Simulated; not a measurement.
Run report: C2H10AlB, geometry relaxation (part 2 of 2)

The same run, continued: C2H10AlB; RKS B3LYP-D4/def2-SVP. The geometry: GFN2-xTB start.

Trajectory as extended XYZ, continued
```
14
Properties=species:S:1:pos:R:3:forces:R:3 step=5 energy=-9508.00947
Al    0.1151   -0.1254    0.0854   -0.0251   0.0170  -0.0192
B    -1.3295    1.1739   -0.9465   -0.0425   0.0376  -0.0278
C    -0.3116   -0.6150    1.9229   -0.0039  -0.0086   0.0820
C     1.6987   -0.6262   -0.9349    0.1089  -0.0096  -0.0631
H    -0.2506   -1.7075    2.0786   -0.0076   0.0444  -0.0104
H    -1.3212   -0.2855    2.2219    0.0418  -0.0154  -0.0137
H     0.4082   -0.1577    2.6278   -0.0334  -0.0247  -0.0323
H     1.5836   -0.4180   -2.0140    0.0138  -0.0220   0.0965
H     1.9459   -1.6980   -0.8168   -0.0232   0.0870  -0.0141
H     2.5827   -0.0575   -0.5843   -0.0767  -0.0597  -0.0309
H    -2.3317    1.5461   -0.3827    0.0228  -0.0126  -0.0062
H    -1.1179    1.5193   -2.0853    0.0006  -0.0115   0.0223
H    -1.3401   -0.1086   -0.9327    0.0062  -0.0285   0.0049
H    -0.3315    1.5602   -0.2394    0.0184   0.0064   0.0118
14
Properties=species:S:1:pos:R:3:forces:R:3 step=6 energy=-9508.01029
Al    0.1168   -0.1211    0.0860   -0.0172   0.0032  -0.0135
B    -1.3333    1.1701   -0.9485   -0.0249   0.0176  -0.0167
C    -0.3098   -0.6116    1.9242    0.0000   0.0019   0.0553
C     1.7010   -0.6237   -0.9341    0.0756   0.0007  -0.0424
H    -0.2619   -1.7050    2.0747   -0.0046   0.0284  -0.0084
H    -1.3145   -0.2718    2.2267    0.0278  -0.0106  -0.0103
H     0.4168   -0.1663    2.6288   -0.0223  -0.0180  -0.0216
H     1.5947   -0.3978   -2.0096    0.0067  -0.0156   0.0654
H     1.9332   -1.6996   -0.8322   -0.0169   0.0574  -0.0075
H     2.5898   -0.0733   -0.5701   -0.0525  -0.0411  -0.0199
H    -2.3355    1.5392   -0.3835    0.0135  -0.0073  -0.0040
H    -1.1241    1.5123   -2.0882   -0.0003  -0.0061   0.0137
H    -1.3383   -0.1133   -0.9308    0.0033  -0.0148   0.0022
H    -0.3348    1.5619   -0.2437    0.0119   0.0043   0.0076
14
Properties=species:S:1:pos:R:3:forces:R:3 step=7 energy=-9508.01135
Al    0.1182   -0.1164    0.0853    0.0089   0.0133   0.0073
B    -1.3430    1.1588   -0.9537    0.0127   0.0032   0.0090
C    -0.3043   -0.6018    1.9272   -0.0018  -0.0049   0.0143
C     1.7067   -0.6164   -0.9311    0.0318  -0.0069  -0.0105
H    -0.2955   -1.6979    2.0642   -0.0034   0.0192   0.0030
H    -1.2938   -0.2304    2.2408    0.0167  -0.0078  -0.0028
H     0.4444   -0.1915    2.6290   -0.0147  -0.0108  -0.0183
H     1.6224   -0.3465   -1.9972    0.0068  -0.0093   0.0311
H     1.9027   -1.7020   -0.8688   -0.0033   0.0350  -0.0084
H     2.6055   -0.1106   -0.5316   -0.0380  -0.0241  -0.0141
H    -2.3451    1.5201   -0.3855   -0.0030  -0.0011   0.0000
H    -1.1394    1.4987   -2.0942   -0.0021  -0.0018  -0.0029
H    -1.3353   -0.1259   -0.9315   -0.0001  -0.0017  -0.0004
H    -0.3435    1.5616   -0.2531   -0.0105  -0.0023  -0.0072
14
Properties=species:S:1:pos:R:3:forces:R:3 step=8 energy=-9508.01151
Al    0.1260   -0.1020    0.0889   -0.0093  -0.0238  -0.0040
B    -1.3538    1.1449   -0.9593    0.0098  -0.0267   0.0060
C    -0.2980   -0.5906    1.9299    0.0049  -0.0057   0.0277
C     1.7130   -0.6084   -0.9271    0.0695  -0.0138  -0.0079
H    -0.3372   -1.6891    2.0510    0.0013   0.0525  -0.0025
H    -1.2683   -0.1810    2.2577    0.0363  -0.0160  -0.0040
H     0.4764   -0.2243    2.6288   -0.0369  -0.0186  -0.0221
H     1.6573   -0.2817   -1.9803    0.0153  -0.0248   0.0691
H     1.8629   -1.7051   -0.9178   -0.0084   0.0957  -0.0075
H     2.6247   -0.1617   -0.4846   -0.0744  -0.0457  -0.0494
H    -2.3591    1.4949   -0.3894    0.0001   0.0036   0.0008
H    -1.1607    1.4774   -2.1039    0.0008   0.0037   0.0002
H    -1.3266   -0.1402   -0.9274   -0.0046   0.0190  -0.0036
H    -0.3565    1.5669   -0.2665   -0.0043   0.0005  -0.0028
14
Properties=species:S:1:pos:R:3:forces:R:3 step=9 energy=-9508.01205
Al    0.1222   -0.1091    0.0869    0.0015   0.0059   0.0001
B    -1.3526    1.1446   -0.9591    0.0061   0.0010   0.0042
C    -0.2985   -0.5909    1.9301    0.0006  -0.0056   0.0130
C     1.7120   -0.6091   -0.9277    0.0293  -0.0058  -0.0085
H    -0.3316   -1.6878    2.0577   -0.0013   0.0170   0.0007
H    -1.2698   -0.1853    2.2577    0.0125  -0.0061  -0.0042
H     0.4731   -0.2174    2.6270   -0.0114  -0.0065  -0.0124
H     1.6586   -0.2804   -1.9790    0.0014  -0.0106   0.0277
H     1.8657   -1.7033   -0.9219   -0.0033   0.0319  -0.0047
H     2.6211   -0.1620   -0.4850   -0.0309  -0.0171  -0.0127
H    -2.3568    1.4986   -0.3896   -0.0009  -0.0011  -0.0005
H    -1.1570    1.4796   -2.1025   -0.0006  -0.0008  -0.0003
H    -1.3311   -0.1397   -0.9297    0.0008  -0.0007   0.0003
H    -0.3552    1.5622   -0.2648   -0.0039  -0.0016  -0.0027
14
Properties=species:S:1:pos:R:3:forces:R:3 step=10 energy=-9508.01218
Al    0.1226   -0.1078    0.0871    0.0012  -0.0008   0.0006
B    -1.3537    1.1426   -0.9599    0.0005   0.0003   0.0003
C    -0.2973   -0.5895    1.9303   -0.0006   0.0006   0.0008
C     1.7123   -0.6082   -0.9270    0.0003   0.0006  -0.0007
H    -0.3343   -1.6857    2.0580   -0.0002   0.0003  -0.0003
H    -1.2662   -0.1807    2.2594    0.0004   0.0004   0.0004
H     0.4766   -0.2191    2.6256    0.0002  -0.0002  -0.0002
H     1.6641   -0.2701   -1.9746    0.0005   0.0013   0.0003
H     1.8587   -1.7024   -0.9316   -0.0010  -0.0005  -0.0008
H     2.6220   -0.1721   -0.4774    0.0003  -0.0008   0.0007
H    -2.3588    1.4952   -0.3911   -0.0004  -0.0008  -0.0002
H    -1.1585    1.4770   -2.1036   -0.0002  -0.0005  -0.0001
H    -1.3301   -0.1416   -0.9297   -0.0003   0.0000  -0.0004
H    -0.3574    1.5623   -0.2657   -0.0005   0.0002  -0.0005
14
Properties=species:S:1:pos:R:3:forces:R:3 step=11 energy=-9508.01228
Al    0.1234   -0.1062    0.0874    0.0021   0.0009   0.0018
B    -1.3566    1.1379   -0.9616    0.0006   0.0018   0.0005
C    -0.2952   -0.5857    1.9315   -0.0004   0.0016  -0.0019
C     1.7137   -0.6059   -0.9260    0.0024  -0.0007  -0.0013
H    -0.3433   -1.6817    2.0570   -0.0003  -0.0031   0.0011
H    -1.2589   -0.1679    2.2644   -0.0009   0.0007   0.0003
H     0.4847   -0.2249    2.6250    0.0012   0.0005   0.0005
H     1.6764   -0.2474   -1.9674    0.0012  -0.0012   0.0045
H     1.8451   -1.7020   -0.9509    0.0003   0.0039  -0.0017
H     2.6264   -0.1912   -0.4621   -0.0041  -0.0028  -0.0023
H    -2.3626    1.4879   -0.3929   -0.0006  -0.0002  -0.0001
H    -1.1630    1.4712   -2.1059   -0.0003  -0.0003  -0.0006
H    -1.3288   -0.1461   -0.9297    0.0001  -0.0009   0.0000
H    -0.3612    1.5619   -0.2687   -0.0013  -0.0001  -0.0008
14
Properties=species:S:1:pos:R:3:forces:R:3 step=12 energy=-9508.01230
Al    0.1249   -0.1034    0.0882    0.0005  -0.0005   0.0009
B    -1.3608    1.1310   -0.9643   -0.0009   0.0008  -0.0007
C    -0.2921   -0.5801    1.9334   -0.0009  -0.0019   0.0042
C     1.7157   -0.6028   -0.9246    0.0212  -0.0083  -0.0085
H    -0.3547   -1.6759    2.0569    0.0006   0.0063   0.0003
H    -1.2490   -0.1502    2.2711    0.0048  -0.0024  -0.0015
H     0.4958   -0.2314    2.6242   -0.0047  -0.0019  -0.0028
H     1.6955   -0.2123   -1.9556    0.0032  -0.0107   0.0243
H     1.8238   -1.7011   -0.9824   -0.0004   0.0304  -0.0007
H     2.6327   -0.2223   -0.4389   -0.0236  -0.0117  -0.0158
H    -2.3683    1.4774   -0.3960    0.0000  -0.0001   0.0001
H    -1.1695    1.4622   -2.1096    0.0003   0.0000  -0.0001
H    -1.3267   -0.1528   -0.9292   -0.0003  -0.0007  -0.0001
H    -0.3672    1.5616   -0.2731    0.0003   0.0006   0.0003
14
Properties=species:S:1:pos:R:3:forces:R:3 step=13 energy=-9508.01234
Al    0.1246   -0.1041    0.0882    0.0005  -0.0006   0.0004
B    -1.3599    1.1323   -0.9637   -0.0015   0.0006  -0.0010
C    -0.2927   -0.5811    1.9332   -0.0003  -0.0001   0.0010
C     1.7151   -0.6035   -0.9250    0.0038  -0.0015  -0.0014
H    -0.3508   -1.6768    2.0579    0.0004   0.0010   0.0002
H    -1.2516   -0.1548    2.2693    0.0010  -0.0004  -0.0004
H     0.4928   -0.2283    2.6245   -0.0012  -0.0003  -0.0002
H     1.6925   -0.2178   -1.9571    0.0006  -0.0015   0.0043
H     1.8269   -1.7009   -0.9784   -0.0001   0.0053  -0.0004
H     2.6312   -0.2183   -0.4431   -0.0039  -0.0024  -0.0029
H    -2.3672    1.4794   -0.3957    0.0001   0.0000   0.0000
H    -1.1678    1.4638   -2.1088    0.0001   0.0000   0.0000
H    -1.3271   -0.1515   -0.9292   -0.0001  -0.0006   0.0000
H    -0.3661    1.5616   -0.2720    0.0005   0.0005   0.0004
```

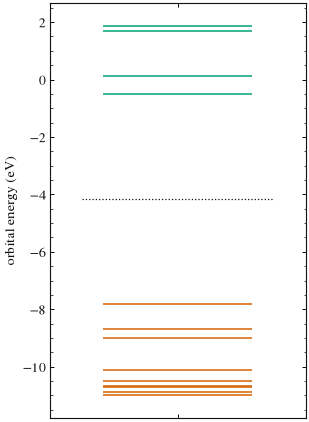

**Figure 1.** Orbital energies near the frontier; the dotted line parts filled from empty levels, and levels within 0.02 eV of each other stand side by side. Highest filled −7.80 eV, lowest empty −0.52 eV, 7.28 eV apart.

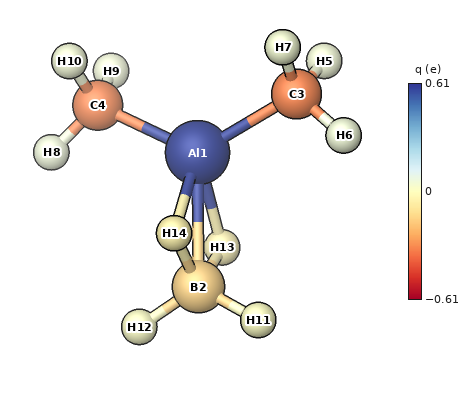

**Figure 2.** Mulliken charges, as the colour of each atom (ball-and-stick view, seen at an oblique angle; atoms are numbered from 1 in the order of the input). By element: Al +0.58, B −0.15, C −0.32 and H −0.04 to +0.05 e.

This output came from the following input.

Input
```yaml
crystal:
  periodic: [false, false, false]
  atoms:
    - {symbol: Al, position_ang: [0.101690, -0.110160, 0.071590]}
    - {symbol: B, position_ang: [-1.358520, 1.249210, -0.961810]}
    - {symbol: C, position_ang: [-0.303360, -0.651060, 1.937200]}
    - {symbol: C, position_ang: [1.720950, -0.656720, -0.936400]}
    - {symbol: H, position_ang: [-0.152910, -1.720960, 2.122330]}
    - {symbol: H, position_ang: [-1.344140, -0.431740, 2.205490]}
    - {symbol: H, position_ang: [0.316510, -0.131310, 2.677370]}
    - {symbol: H, position_ang: [1.570730, -0.607230, -2.021780]}
    - {symbol: H, position_ang: [2.045270, -1.678990, -0.710490]}
    - {symbol: H, position_ang: [2.584080, -0.015250, -0.722440]}
    - {symbol: H, position_ang: [-2.333960, 1.622510, -0.418350]}
    - {symbol: H, position_ang: [-1.145840, 1.594460, -2.068890]}
    - {symbol: H, position_ang: [-1.354550, -0.040860, -0.937740]}
    - {symbol: H, position_ang: [-0.345930, 1.578100, -0.236080]}
basis:
  gaussian: {orbitals: def2-SVP}
hamiltonian: {xc: {name: B3LYP}, dispersion: d4}
scf: {lower_state_search: "off"}
output: {orbitals: {seedname: orbitals}}
relax: {f_tol: 0.02, max_steps: 100}
```

Run as:
```bash
dft run in.yaml --threads 2 --pin off --events-out ev --progress --plain --max-ram 4352MiB
```

Key numbers

```json
{"quantity": "outcome", "value": "converged"}
{"quantity": "total energy", "value": "−9508.0126 eV"}
{"quantity": "mean-field energy", "value": "−9507.6509 eV"}
{"quantity": "dispersion energy", "value": "−0.3617 eV"}
{"quantity": "HOMO", "value": "−7.80 eV"}
{"quantity": "LUMO", "value": "−0.52 eV"}
{"quantity": "largest force (length of the vector) at the end", "value": "0.005 eV/Å"}
{"quantity": "dipole moment", "value": "2.04 D"}
{"quantity": "hardware", "value": "2 threads of Arm Neoverse V1, 23 GiB of memory available, shared host"}
{"quantity": "wall time", "value": "29 s (CPU time 55 s)"}
{"quantity": "peak memory", "value": "0.21 GiB"}
```
